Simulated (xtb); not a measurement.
# Frequency calculation, with input and output: C2H3F3O

System: C2H3F3O.
Method: GFN2-xTB (xtb 6.7.1 later snapshot).

The geometry was optimised with GFN2-xTB.

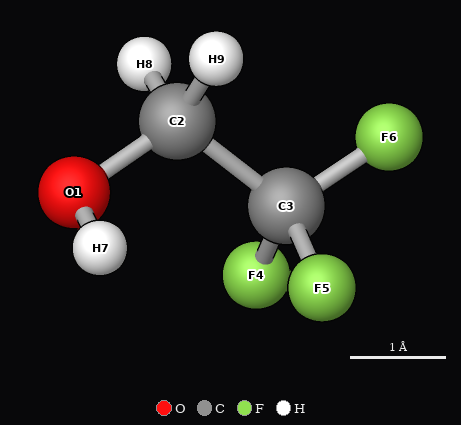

Figure 1. The structure as given in the input (ball-and-stick view, seen at a tilt; atoms are numbered from 1 in the order of the input).

The input (struc.xyz):
```
9

O      0.30059200    -1.50785600    -0.50690200
C      0.13395000    -0.53847800     0.47728100
C     -0.34600100     0.79377200    -0.10618100
F     -1.55821000     0.72130300    -0.65835700
F      0.49254000     1.22572200    -1.06570500
F     -0.39300000     1.75171800     0.82945100
H      0.93698700    -1.20582100    -1.16820600
H     -0.62859200    -0.90741400     1.16737200
H      1.06172500    -0.33295700     1.03124700
```

File xcontrol:
```
$hess
   step=0.02
$end
```

Machine: 1 thread of Arm Neoverse V1, 24 GiB of memory available, shared host.

Run as:
```bash
xtb struc.xyz --gfn 2 --hess -I xcontrol > out.txt 2> xtb.err
```

The program's output:
```
* xtb version 6.7.1
   ID    Z sym.   atoms
    1    8 O      1
    2    6 C      2, 3
    3    9 F      4-6
    4    1 H      7-9

           -------------------------------------------------
          |                Calculation Setup                |
           -------------------------------------------------

          program call               : xtb struc.xyz --gfn 2 --hess -I xcontrol
          coordinate file            : struc.xyz
          omp threads                :                     1

           -------------------------------------------------
          |                 G F N 2 - x T B                 |
           -------------------------------------------------

      * Hamiltonian:
        H0-scaling (s, p, d)           1.850000    2.230000    2.230000
        zeta-weighting                 0.500000
      * Dispersion:
        s8                             2.700000
        a1                             0.520000
        a2                             5.000000
        s9                             5.000000
      * Repulsion:
        kExp                           1.500000    1.000000
        rExp                           1.000000
      * Coulomb:
        alpha                          2.000000
        third order                    shell-resolved
        anisotropic                    true
        a3                             3.000000
        a5                             4.000000
        cn-shift                       1.200000
        cn-exp                         4.000000
        max-rad                        5.000000

          ...................................................
          :                      SETUP                      :
          :.................................................:
          :  # basis functions                  27          :
          :  # atomic orbitals                  27          :
          :  # shells                           15          :
          :  # electrons                        38          :
          :  max. iterations                   250          :
          :  Hamiltonian                  GFN2-xTB          :
          :  restarted?                      false          :
          :  GBSA solvation                  false          :
          :  PC potential                    false          :
          :  electronic temp.          300.0000000     K    :
          :  accuracy                    1.0000000          :
          :  -> integral cutoff          0.2500000E+02      :
          :  -> integral neglect         0.1000000E-07      :
          :  -> SCF convergence          0.1000000E-05 Eh   :
          :  -> wf. convergence          0.1000000E-03 e    :
          :  Broyden damping             0.4000000          :
          :  net charge                          0          :
          :  unpaired electrons                  0          :
          ...................................................

 iter      E             dE          RMSdq      gap      omega  full diag
   1    -24.1139964 -0.241140E+02  0.501E+00   12.47       0.0  T
   2    -24.1710986 -0.571022E-01  0.272E+00   12.03       1.0  T
   3    -24.1730529 -0.195431E-02  0.131E+00   12.09       1.0  T
   4    -24.1738609 -0.808038E-03  0.153E-01   12.03       1.0  T
   5    -24.1738926 -0.316576E-04  0.610E-02   12.06       1.0  T
   6    -24.1738951 -0.249396E-05  0.202E-02   12.07       1.7  T
   7    -24.1738953 -0.211097E-06  0.369E-03   12.07       9.0  T
   8    -24.1738953 -0.282243E-07  0.133E-03   12.07      25.1  T
   9    -24.1738953 -0.167352E-08  0.304E-04   12.07     109.7  T
  10    -24.1738953 -0.126693E-09  0.606E-05   12.07     549.9  T

   *** convergence criteria satisfied after 10 iterations ***

         #    Occupation            Energy/Eh            Energy/eV
      -------------------------------------------------------------
         1        2.0000           -0.8951453             -24.3581
       ...           ...                  ...                  ...
        13        2.0000           -0.5598081             -15.2332
        14        2.0000           -0.5503491             -14.9758
        15        2.0000           -0.5488086             -14.9338
        16        2.0000           -0.5467742             -14.8785
        17        2.0000           -0.5431054             -14.7787
        18        2.0000           -0.5019394             -13.6585
        19        2.0000           -0.4623824             -12.5821 (HOMO)
        20                         -0.0187936              -0.5114 (LUMO)
        21                          0.0210701               0.5733
        22                          0.0286624               0.7799
        23                          0.0800859               2.1792
        24                          0.1194855               3.2514
       ...                                ...                  ...
        27                          0.2243419               6.1047
      -------------------------------------------------------------
                  HL-Gap            0.4435889 Eh           12.0707 eV
             Fermi-level           -0.2405880 Eh           -6.5467 eV

 SCC (total)                   0 d,  0 h,  0 min,  0.004 sec
 SCC setup                      ...        0 min,  0.000 sec (  1.708%)
 Dispersion                     ...        0 min,  0.000 sec (  0.840%)
 classical contributions        ...        0 min,  0.000 sec (  0.193%)
 integral evaluation            ...        0 min,  0.001 sec ( 12.075%)
 iterations                     ...        0 min,  0.002 sec ( 56.854%)
 molecular gradient             ...        0 min,  0.001 sec ( 24.790%)
 printout                       ...        0 min,  0.000 sec (  3.157%)

         :::::::::::::::::::::::::::::::::::::::::::::::::::::
         ::                     SUMMARY                     ::
         :::::::::::::::::::::::::::::::::::::::::::::::::::::
         :: total energy             -24.072307397714 Eh    ::
         :: gradient norm              0.000046138773 Eh/a0 ::
         :: HOMO-LUMO gap             12.070667809301 eV    ::
         ::.................................................::
         :: SCC energy               -24.173894213576 Eh    ::
         :: -> isotropic ES            0.062261139800 Eh    ::
         :: -> anisotropic ES          0.003189830945 Eh    ::
         :: -> anisotropic XC         -0.020610189884 Eh    ::
         :: -> dispersion             -0.003777537728 Eh    ::
         :: repulsion energy           0.101586815862 Eh    ::
         :: add. restraining           0.000000000000 Eh    ::
         :: total charge               0.000000000000 e     ::
         :::::::::::::::::::::::::::::::::::::::::::::::::::::

           -------------------------------------------------
          |                Numerical Hessian                |
           -------------------------------------------------
step length          :   0.02000
SCC accuracy         :   0.30000
Hessian scale factor :   1.00000
frozen atoms in %    :   0.00000    0
RMS gradient         :   0.00005
estimated CPU  time      0.00 min

writing file <hessian>, containing the non-mass-weighted Hessian matrix in atomic units (Eₕ/Bohr²).

 projected vibrational frequencies (cm⁻¹)
eigval :       -0.00    -0.00     0.00     0.00     0.00     0.00
eigval :       75.09   194.04   299.18   372.31   399.57   471.98
eigval :      492.64   599.20   797.50   913.34  1058.59  1087.29
eigval :     1119.45  1168.86  1187.30  1293.36  1331.00  1433.18
eigval :     2896.66  3001.19  3506.66
           -------------------------------------------------
          |                Property Printout                |
           -------------------------------------------------

    * Orbital Energies and Occupations

         #    Occupation            Energy/Eh            Energy/eV
      -------------------------------------------------------------
         1        2.0000           -0.8951446             -24.3581
       ...           ...                  ...                  ...
         7        2.0000           -0.6418424             -17.4654
         8        2.0000           -0.6386975             -17.3798
         9        2.0000           -0.6364908             -17.3198
        10        2.0000           -0.5974120             -16.2564
        11        2.0000           -0.5727664             -15.5858
        12        2.0000           -0.5613641             -15.2755
        13        2.0000           -0.5598075             -15.2331
        14        2.0000           -0.5503481             -14.9757
        15        2.0000           -0.5488079             -14.9338
        16        2.0000           -0.5467736             -14.8785
        17        2.0000           -0.5431053             -14.7786
        18        2.0000           -0.5019396             -13.6585
        19        2.0000           -0.4623829             -12.5821 (HOMO)
        20                         -0.0187935              -0.5114 (LUMO)
        21                          0.0210703               0.5734
        22                          0.0286626               0.7800
        23                          0.0800859               2.1792
        24                          0.1194858               3.2514
        25                          0.1252815               3.4091
        26                          0.1585622               4.3147
        27                          0.2243418               6.1047
      -------------------------------------------------------------
                  HL-Gap            0.4435894 Eh           12.0707 eV
             Fermi-level           -0.2405882 Eh           -6.5467 eV

     #   Z          covCN         q      C6AA      α(0)
     1   8          1.656    -0.405    20.952     6.179
     2   6          3.676     0.058    19.828     6.380
     3   6          3.327     0.473    17.589     6.663
     4   9          0.790    -0.189    11.126     3.940
     5   9          0.790    -0.206    11.297     3.970
     6   9          0.790    -0.203    11.267     3.965
     7   1          0.805     0.314     0.681     1.297
     8   1          0.924     0.096     1.825     2.113
     9   1          0.923     0.064     2.156     2.296

 Mol. C6AA /au·bohr⁶  :        715.313558
 Mol. C8AA /au·bohr⁸  :      14538.357243
 Mol. α(0) /au        :         36.802251

Wiberg/Mayer (AO) data.
largest (>0.10) Wiberg bond orders for each atom

 ---------------------------------------------------------------------------
     #   Z sym  total        # sym  WBO       # sym  WBO       # sym  WBO
 ---------------------------------------------------------------------------
     1   8      1.984 --     2      1.032     7      0.886
     2   6      3.959 --     1      1.032     8      0.962     9      0.960
                             3      0.937
     3   6      3.832 --     4      0.964     6      0.951     5      0.945
                             2      0.937
     4   9      1.090 --     3      0.964
     5   9      1.071 --     3      0.945
     6   9      1.074 --     3      0.951
     7   1      0.902 --     1      0.886
     8   1      0.991 --     2      0.962
     9   1      0.996 --     2      0.960
 ---------------------------------------------------------------------------

Topologies differ in total number of bonds
Writing topology from bond orders to xtbtopo.mol

molecular dipole:
                 x           y           z       tot (Debye)
 q only:        0.561      -0.520       0.320
   full:        0.712      -0.392       0.330       2.231
molecular quadrupole (traceless):
                xx          xy          yy          xz          yz          zz
 q only:        1.323      -0.238      -3.824      -1.505       0.097       2.501
  q+dip:        2.418      -0.423      -5.133      -1.717      -1.106       2.714
   full:        2.157      -0.401      -5.134      -1.953      -0.582       2.977

           -------------------------------------------------
          |               Frequency Printout                |
Molecule has no symmetry elements
It seems to be the C1 point group
           -------------------------------------------------
 projected vibrational frequencies (cm⁻¹)
eigval :       -0.00    -0.00     0.00     0.00     0.00     0.00
eigval :       75.09   194.04   299.18   372.31   399.57   471.98
eigval :      492.64   599.20   797.50   913.34  1058.59  1087.29
eigval :     1119.45  1168.86  1187.30  1293.36  1331.00  1433.18
eigval :     2896.66  3001.19  3506.66
 reduced masses (amu)
    1:      8.77    2:     10.60    3:     14.37    4:      9.27    5:     10.85    6:      7.55
    7:      3.44    8:      7.24    9:      2.41   10:      2.40   11:      2.70   12:      6.67
   13:     10.52   14:      9.19   15:      6.82   16:      1.91   17:      2.54   18:      5.48
   19:      6.03   20:      2.28   21:      2.79   22:      1.24   23:      1.33   24:      1.08
   25:      1.07   26:      1.07   27:      1.07
 IR intensities (km·mol⁻¹)
    1:      0.71    2:      0.06    3:      0.56    4:      0.83    5:      0.21    6:      0.64
    7:      4.20    8:      5.76    9:     40.41   10:     78.69   11:     82.36   12:      7.03
   13:     25.63   14:     42.41   15:     17.11   16:     48.94   17:    137.89   18:    369.21
   19:    102.52   20:     89.52   21:    150.70   22:     49.39   23:     46.60   24:      4.10
   25:     28.23   26:      2.76   27:     25.85
 Raman intensities (Ä⁴*amu⁻¹)
    1:      0.00    2:      0.00    3:      0.00    4:      0.00    5:      0.00    6:      0.00
    7:      0.00    8:      0.00    9:      0.00   10:      0.00   11:      0.00   12:      0.00
   13:      0.00   14:      0.00   15:      0.00   16:      0.00   17:      0.00   18:      0.00
   19:      0.00   20:      0.00   21:      0.00   22:      0.00   23:      0.00   24:      0.00
   25:      0.00   26:      0.00   27:      0.00
 output can be read by thermo (or use thermo option).
 writing <g98.out> molden fake output.
 recommended (thermochemical) frequency scaling factor: 1.0
           -------------------------------------------------
          |             Thermodynamic Functions             |
           -------------------------------------------------

c1  symmetry found (for desy threshold:  0.10E+00) used in thermo

          ...................................................
          :                      SETUP                      :
          :.................................................:
          :  # frequencies                          21      :
          :  # imaginary freq.                       0      :
          :  linear?                             false      :
          :  only rotor calc.                    false      :
          :  symmetry                               c1      :
          :  rotational number                       1      :
          :  scaling factor                  1.0000000      :
          :  rotor cutoff                   50.0000000 cm⁻¹ :
          :  imag. cutoff                  -20.0000000 cm⁻¹ :
          :.................................................:

    mode    ω/cm⁻¹     T·S(HO)/kcal·mol⁻¹    T·S(FR)/kcal·mol⁻¹   T·S(vib)
   ------------------------------------------------------------------------
       1     75.09    -1.19715 ( 83.57%)    -0.93564 ( 16.43%)    -1.15419
       2    194.04    -0.65262 ( 99.56%)    -0.65467 (  0.44%)    -0.65263
       3    299.18    -0.42381 ( 99.92%)    -0.52645 (  0.08%)    -0.42389
   ------------------------------------------------------------------------

   temp. (K)  partition function   enthalpy   heat capacity  entropy
                                   cal/mol     cal/K/mol   cal/K/mol   J/K/mol
 298.15  VIB   13.7                 2090.265     14.765     12.074
         ROT  0.134E+06              888.727      2.981     26.443
         INT  0.184E+07             2978.993     17.746     38.516
         TR   0.306E+26             1481.212      4.968     39.719
         TOT                        4460.2050    22.7140    78.2356   327.3379

       T/K    H(0)-H(T)+PV         H(T)/Eh          T*S/Eh         G(T)/Eh
   ------------------------------------------------------------------------
    298.15    0.710779E-02    0.610967E-01    0.371723E-01    0.239245E-01
   ------------------------------------------------------------------------

         :::::::::::::::::::::::::::::::::::::::::::::::::::::
         ::                  THERMODYNAMIC                  ::
         :::::::::::::::::::::::::::::::::::::::::::::::::::::
         :: total free energy         -24.048382923024 Eh   ::
         ::.................................................::
         :: total energy              -24.072307397718 Eh   ::
         :: zero point energy           0.053988956894 Eh   ::
         :: G(RRHO) w/o ZPVE           -0.030064482200 Eh   ::
         :: G(RRHO) contrib.            0.023924474694 Eh   ::
         :::::::::::::::::::::::::::::::::::::::::::::::::::::

           -------------------------------------------------
          | TOTAL ENERGY              -24.072307397718 Eh   |
          | TOTAL ENTHALPY            -24.011210651693 Eh   |
          | TOTAL FREE ENERGY         -24.048382923024 Eh   |
          | GRADIENT NORM               0.000046622798 Eh/α |
          | HOMO-LUMO GAP              12.070681665366 eV   |
           -------------------------------------------------

------------------------------------------------------------------------
------------------------------------------------------------------------
 total:
 *  cpu-time:     0 d,  0 h,  0 min,  0.178 sec
 * ratio c/w:     1.000 speedup
 SCF:
 *  cpu-time:     0 d,  0 h,  0 min,  0.004 sec
 * ratio c/w:     1.000 speedup
 analytical hessian:
 *  cpu-time:     0 d,  0 h,  0 min,  0.165 sec
 * ratio c/w:     1.000 speedup
```

File vibspectrum:
```
$vibrational spectrum
#  mode     symmetry     wave number   IR intensity    selection rules
#                         cm**(-1)      (km*mol⁻¹)        IR
     1                      -0.00         0.00000          -
     2                      -0.00         0.00000          -
     3                       0.00         0.00000          -
     4                       0.00         0.00000          -
     5                       0.00         0.00000          -
     6                       0.00         0.00000          -
     7        a             75.09         4.20490         YES
     8        a            194.04         5.75880         YES
     9        a            299.18        40.40831         YES
    10        a            372.31        78.68969         YES
    11        a            399.57        82.35782         YES
    12        a            471.98         7.03124         YES
    13        a            492.64        25.63014         YES
    14        a            599.20        42.40510         YES
    15        a            797.50        17.10684         YES
    16        a            913.34        48.93556         YES
    17        a           1058.59       137.88621         YES
    18        a           1087.29       369.21093         YES
    19        a           1119.45       102.51861         YES
    20        a           1168.86        89.52273         YES
    21        a           1187.30       150.69793         YES
    22        a           1293.36        49.39129         YES
    23        a           1331.00        46.60007         YES
    24        a           1433.18         4.09774         YES
    25        a           2896.66        28.22865         YES
    26        a           3001.19         2.76342         YES
    27        a           3506.66        25.85105         YES
$end
```

Standard error:
```
normal termination of xtb
```

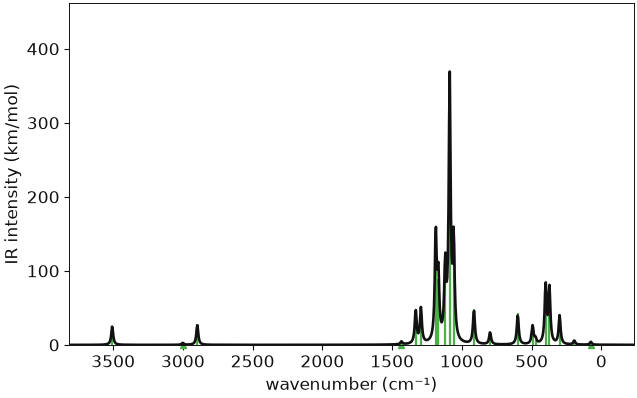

Figure 2. Harmonic infrared spectrum, unscaled: sticks (degenerate modes added up, dark ones marked on the axis) with a Lorentzian envelope of 16 cm⁻¹ full width, scaled to the tallest stick. 21 modes from 75 to 3507 cm⁻¹, none imaginary. The strongest line is at 1087 cm⁻¹ (369 km/mol).

Results in brief:

| quantity | value |
| --- | --- |
| outcome | converged |
| electrons treated | 38 |
| total energy | −24.072307 hartree |
| dispersion energy | −0.003778 hartree |
| basis functions | 27 |
| HOMO | −12.58 eV |
| LUMO | −0.51 eV |
| zero-point energy | 0.053989 hartree |
| dipole moment | 2.23 D |
| wavenumbers, lowest and highest | 75 and 3507 cm⁻¹ |
| peak memory | 0.074 GiB |

Settings noted for this run: method = gfn2-xtb; task = frequencies; x = {"hess_step": 0.02}; geo = {"prev": "A"}. These settings are looser than, or depart from, a standard set-up, so the numbers are not reference values for this system.
